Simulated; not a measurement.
# The potential step between two gates: 1T-ZrS2 3 layers, AA

Two oppositely charged gates put a neutral stack in a displacement field D. The voltage between them is D/ε₀ times an electrical distance, shorter than the real one because the stack screens.

**Method.** Plane waves with PAW datasets (the program's set soft_2), r2SCAN-D4; isolated slab, charged sheets 6 Å from the outer atoms behind model barriers, atoms held. Voltages count from the uncharged case.

| run | D/ε₀ (V/nm) | step in an electron's potential, upper less lower gate (eV) |
| --- | --- | --- |
| run 1 | 0.000 | 0.000 |
| run 2 | 0.543 | 0.691 |
| run 3 | 1.086 | 1.382 |
| run 4 | 2.171 | 2.763 |
| run 5 | 4.343 | ? |

**Question.** What value belongs in the row marked “?”, and how far can the other rows tell?

A least-squares line through the 4 rows shown has slope 1.2727 and intercept −0.0001; no row lies more than 0.001 eV off it. The size of the slope, 1.273 nm, is the electrical distance; the sheets are 2.676 nm apart, and screening reaches beyond the outer atoms. At 4.343 it gives 1.2727 × 4.343 + (−0.0001) = 5.527 eV, beyond the rows fitted. Rounding and scatter of the rows alone allow about ±0.004 eV there.

The run itself gives 5.517 eV: a miss of −0.010 eV, or 0.2 % of the value. Screening stays linear to within 1 % over this range.

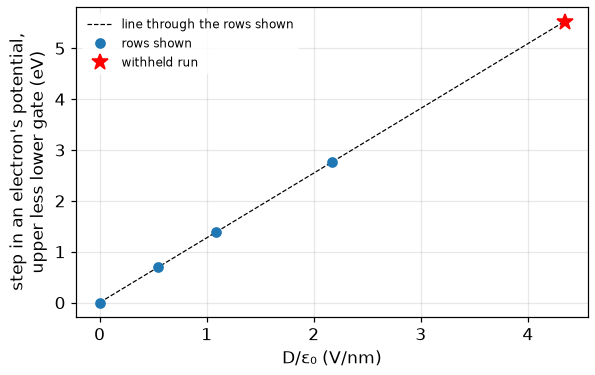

The fit and the withheld run.

Caveats: The gates are model sheets, not atoms.

Measured cost of this study's runs, whether or not they are used above (r2SCAN-D4, ZrS2, 9 atoms, cutoff 500 eV), all on 8 threads of Arm Neoverse V2, shared host:

| run | k-mesh | runs | wall time |
| --- | --- | --- | --- |
| cell relaxation | 12×12×1 | 1 | 62 s |
| SCF, bands and DOS | 24×24×1 | 3 | 1.8 to 2.1 min each |
| SCF and bands | 24×24×1 | 2 | 97 s each |
